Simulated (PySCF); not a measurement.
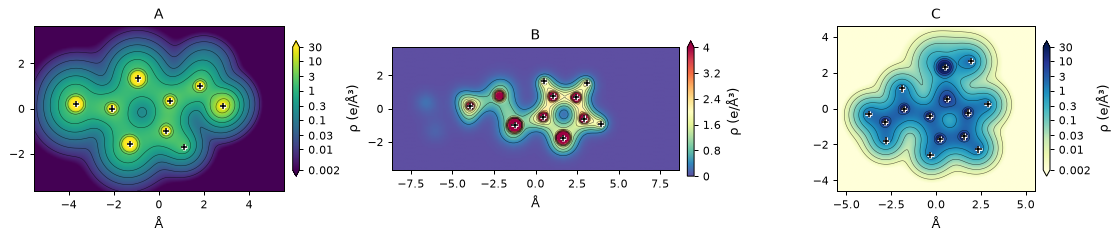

The total electron density of 3 systems, each on a plane through atoms (crosses mark nuclei in the plane).

Computed with PBE0/pcSseg-1, SCF density, gas phase, non-relativistic (PySCF).

System 1: C6H9NSi (SMILES C=Cc1cccn1[SiH3]), the plane of atoms C4, C5 and H13. Geometry: GFN2-xTB, MD frame at 250 fs, 400 K.

| atom | x (Å) | y (Å) | z (Å) |
| --- | --- | --- | --- |
| C | 2.2396 | -0.9738 | -0.5466 |
| C | 1.2689 | -0.1842 | -0.2170 |
| C | -0.1632 | -0.5300 | -0.0537 |
| C | -0.7837 | -1.7606 | 0.1141 |
| C | -2.0941 | -1.5525 | 0.3711 |
| C | -2.2422 | -0.2106 | 0.4299 |
| N | -1.0714 | 0.4800 | 0.1758 |
| Si | -0.8182 | 2.2580 | 0.2454 |
| H | 3.1947 | -0.5710 | -0.6055 |
| H | 2.1309 | -2.0000 | -0.6996 |
| H | 1.4977 | 0.9295 | -0.0558 |
| H | -0.2788 | -2.7024 | 0.2183 |
| H | -2.9248 | -2.2375 | 0.5045 |
| H | -3.3063 | 0.3253 | 0.5108 |
| H | 0.0520 | 2.5396 | 1.3479 |
| H | -0.3688 | 2.8101 | -1.0503 |
| H | -2.2207 | 2.6473 | 0.5487 |

System 2: C6H9P3S (SMILES PCC/P=P/c1cccs1), the plane of atoms C8, C9 and S10. Geometry: GFN2-xTB.

```tsv
atom	x (Å)	y (Å)	z (Å)
P	4.5934	-0.7409	0.2591
C	2.8354	-0.1433	0.3853
C	2.2298	0.2781	-0.9472
P	0.4863	0.9137	-0.6938
P	-0.4609	-0.8904	-0.7104
C	-2.1440	-0.3896	-0.3562
C	-2.6747	0.8012	0.0704
C	-4.0667	0.7531	0.2503
C	-4.5920	-0.4705	-0.0323
S	-3.3948	-1.5924	-0.5229
H	4.3690	-1.5620	-0.8458
H	5.0329	0.3051	-0.5528
H	2.2488	-0.9550	0.8296
H	2.8212	0.6899	1.0953
H	2.8187	1.0885	-1.3865
H	2.2309	-0.5606	-1.6475
H	-2.0721	1.6753	0.2470
H	-4.6549	1.5920	0.5776
H	-5.6161	-0.7831	0.0186
```

System 3: C4HF3S3 (SMILES FC(F)(F)c1csc(=S)s1), the plane of atoms C2, C5 and S10. Geometry: GFN2-xTB.

```json
{"atom": "F", "x (Å)": "-2.1144", "y (Å)": "-1.0799", "z (Å)": "1.0695"}
{"atom": "C", "x (Å)": "-1.7427", "y (Å)": "-0.3780", "z (Å)": "-0.0091"}
{"atom": "F", "x (Å)": "-2.0994", "y (Å)": "-1.1004", "z (Å)": "-1.0792"}
{"atom": "F", "x (Å)": "-2.4901", "y (Å)": "0.7328", "z (Å)": "-0.0245"}
{"atom": "C", "x (Å)": "-0.2798", "y (Å)": "-0.0574", "z (Å)": "-0.0026"}
{"atom": "C", "x (Å)": "0.2209", "y (Å)": "1.1883", "z (Å)": "-0.0107"}
{"atom": "S", "x (Å)": "1.9340", "y (Å)": "1.3490", "z (Å)": "-0.0023"}
{"atom": "C", "x (Å)": "2.2954", "y (Å)": "-0.3770", "z (Å)": "0.0141"}
{"atom": "S", "x (Å)": "3.8033", "y (Å)": "-0.9747", "z (Å)": "0.0265"}
{"atom": "S", "x (Å)": "0.8524", "y (Å)": "-1.3839", "z (Å)": "0.0154"}
{"atom": "H", "x (Å)": "-0.3742", "y (Å)": "2.0841", "z (Å)": "-0.0231"}
```

### Match each panel to its system.

Panel A is system 3, C4HF3S3: the plane holds C, F, S and H. C–F (1.34 Å): ρ is about 2.4 e/Å³ halfway. Panel B is system 2, C6H9P3S: the plane holds C, P, S and H. C–C (1.36 Å): ρ is about 2.2 e/Å³ halfway. Panel C is system 1, C6H9NSi: the plane holds C, N, Si and H. C–C (1.29 Å): ρ at the midpoint is about 2.5 e/Å³.

Cost: 3 timed runs behind this (PBE0/pcSseg-1 NMR shielding; inputs of 11 to 19 atoms) needed 30 to 70 s of wall time each, on one thread of Arm Neoverse V2. The hosts were shared, so the times are rough.
